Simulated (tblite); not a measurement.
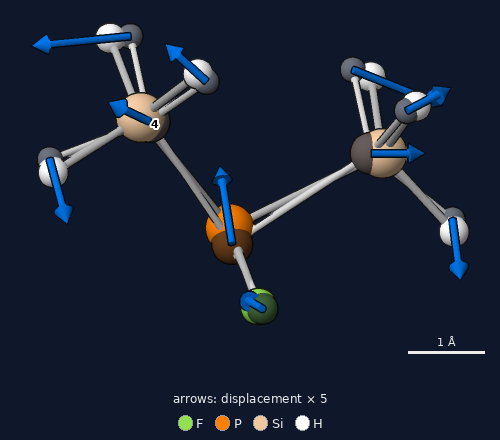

This is a relaxation of Si$_{2}$PH$_{6}$F. The starting structure is drawn faded, the final one solid; blue arrows show the displacements, 5 times their true length. The two geometries are superimposed by the best rigid fit.

A ball-and-stick model, seen at a tilt.

Method: GFN2-xTB geometry optimisation, gas phase in tblite. 

What did the optimiser do to the structure, and how much energy did it gain?

Answer. After 62 geometry steps the energy has fallen by 20.6 kJ/mol. The largest moves after the best rigid fit, 0.29 Å, are those of H atoms. By element the largest moves are H 0.29 Å, P 0.25 Å, F 0.15 Å, Si 0.15 Å. Near-neighbour distances that change, for instance: F–P 1.569 → 1.659 Å, P–Si 2.213 → 2.251 Å, H–Si 1.497 → 1.462 Å. Bond angles that change, for instance: Si–P–Si 94.0° → 102.7°, P–Si–H 110.0° → 105.0°, P–Si–H 109.4° → 104.8°.

Time and hardware: the GFN2-xTB geometry optimisation behind this (10 atoms in its input) took 0.29 s of wall time on one thread of Arm Neoverse V1, with a peak memory of 0.18 GiB. The host was shared, so the time is rough.
